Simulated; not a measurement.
A series of calculations on HF and related structures

**1. Relaxation**

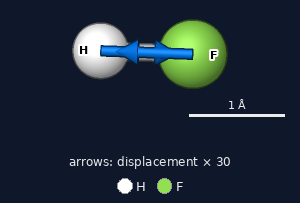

A relaxation of HF. The starting structure is drawn; blue arrows show the displacements, 30 times their true length. The two geometries are superimposed by the best rigid fit.

A ball-and-stick model, seen at a tilt.



The calculation used RKS PBE0-D4/def2-TZVP.

Input file:
```yaml
crystal:
  periodic: [false, false, false]
  atoms:
    - {symbol: H, position_ang: [0.266759, 1.762458, -0.805842]}
    - {symbol: F, position_ang: [0.139199, 1.895885, -1.763093]}
basis:
  gaussian: {orbitals: def2-TZVP}
hamiltonian: {xc: pbe0, dispersion: d4}
relax: {f_tol: 0.005, max_steps: 200}
```

Command:
```bash
dft run in.yaml --threads 4 --pin off --events-out ev --progress --plain --max-ram 9574MiB
```

### What happened in the run?

The largest moves after the best rigid fit, 0.027 Å, are those of H1 and F2. Largest moves by element: F 0.027 Å, H 0.027 Å. Among the contacts that change: H1–F2 0.975 → 0.920 Å. After 3 accepted moves (4 points after the start) the energy has fallen by 0.080 eV. The largest force component goes from 2.7 to 0.00023 eV/Å. The line search rejected the trial step at point 3 of the run, counted from 0. Cost: 0.65 s on 4 threads of Arm Neoverse V1 (shared host).

**2. Relaxation**

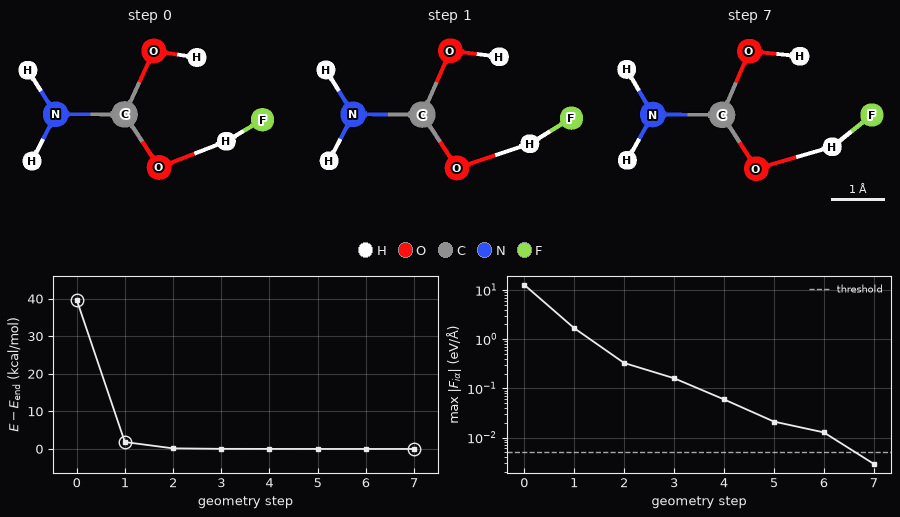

Frames of a relaxation of CH₄FNO₂ (started from a transition state, displaced along its imaginary mode), marked on the history of the run. Style: ball-and-stick. Shown face on.

Computed with an electronic-structure code, RKS PBE0-D4/def2-TZVP. Settings: force threshold 0.005 eV/Å; at most 200 steps.

### What happens along the run?

The atom that moves furthest after the best rigid fit is the F atom (0.20 Å). Largest moves by element: F 0.20 Å, H 0.16 Å, O 0.08 Å, N 0.06 Å, C 0.05 Å. Near-neighbour distances that change, for instance: F–H 0.809 → 0.975 Å, H–O 0.844 → 0.980 Å, H–O 1.390 → 1.522 Å, C–O 1.217 → 1.229 Å. Among the angles between lasting bonds that change: C–N–H 116.5° → 118.7°, C–N–H 122.7° → 120.6°. After 7 geometry steps the energy has fallen by 39.8 kcal/mol. Largest force component: 13 eV/Å at the start, 0.0029 eV/Å at the end. Cost: 20 s on 4 threads of Arm Neoverse V1, with other jobs on the host. From step 0 to 1: the F atom moves most (0.18 Å), energy −37.9 kcal/mol. From step 1 to 7: an H atom moves most (0.08 Å), energy −1.84 kcal/mol.

```json
{"step": "0", "E − E(0), kcal/mol": "0.00", "largest force component, eV/Å": "12.8689"}
{"step": "1", "E − E(0), kcal/mol": "-37.91", "largest force component, eV/Å": "1.6883"}
{"step": "2", "E − E(0), kcal/mol": "-39.60", "largest force component, eV/Å": "0.3293"}
{"step": "3", "E − E(0), kcal/mol": "-39.73", "largest force component, eV/Å": "0.1611"}
{"step": "4", "E − E(0), kcal/mol": "-39.75", "largest force component, eV/Å": "0.0598"}
{"step": "5", "E − E(0), kcal/mol": "-39.75", "largest force component, eV/Å": "0.0211"}
{"step": "6", "E − E(0), kcal/mol": "-39.76", "largest force component, eV/Å": "0.0127"}
{"step": "7", "E − E(0), kcal/mol": "-39.76", "largest force component, eV/Å": "0.0029"}
```

**3. Reaction**

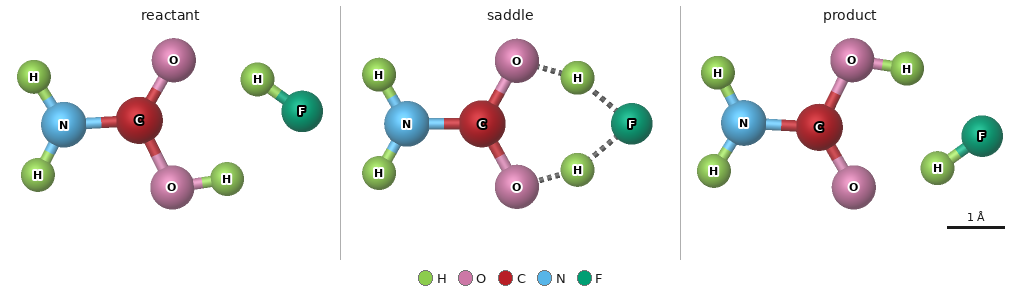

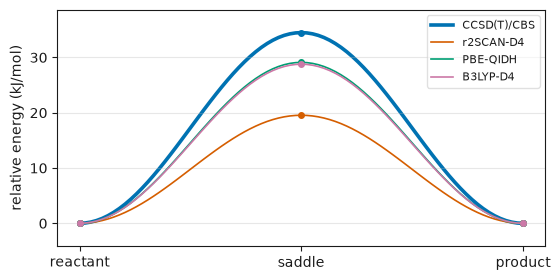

A reaction step of CH₄FNO₂, with its energy diagram. Style: ball-and-stick. Shown face on. Dashed sticks mark bonds that form or break.

Stationary points at PBE0-D4/def2-TZVP, single-point energies with CCSD(T)/CBS, r2SCAN-D4, PBE-QIDH, B3LYP-D4 (def2-TZVPP where no basis is named). The energies are electronic, without zero-point or thermal terms, and both ends are the minima reached downhill from the saddle, with any fragments still in contact. CCSD(T)/CBS stands for a frozen-core estimate: MP2 correlation extrapolated from def2-TZVPP and def2-QZVPP, CCSD(T) minus MP2 from the smaller set.

> What happens, and what does it cost?

From the reactant over the saddle to the product, bonds form: F–H (1.79 → 1.26 → 0.97 Å), H–O (1.52 → 1.12 → 0.98 Å). Bonds break: H–O (0.98 → 1.12 → 1.52 Å), F–H (0.97 → 1.26 → 1.79 Å). The saddle has one imaginary mode, 896i cm⁻¹. With CCSD(T)/CBS the barrier is 34.5 kJ/mol from the reactant and 34.5 kJ/mol from the product, and the product lies 0.0 kJ/mol below the reactant.

```tsv
level	barrier from the reactant (kJ/mol)	barrier from the product (kJ/mol)	the product less the reactant (kJ/mol)
CCSD(T)/CBS	34.5	34.5	0.0
r2SCAN-D4	19.5	19.5	0.0
PBE-QIDH	29.1	29.1	0.0
B3LYP-D4	28.8	28.8	0.0
```

Against CCSD(T)/CBS, PBE-QIDH comes closest on the barrier from the reactant (−5.4 kJ/mol) and r2SCAN-D4 misses most (−14.9 kJ/mol).
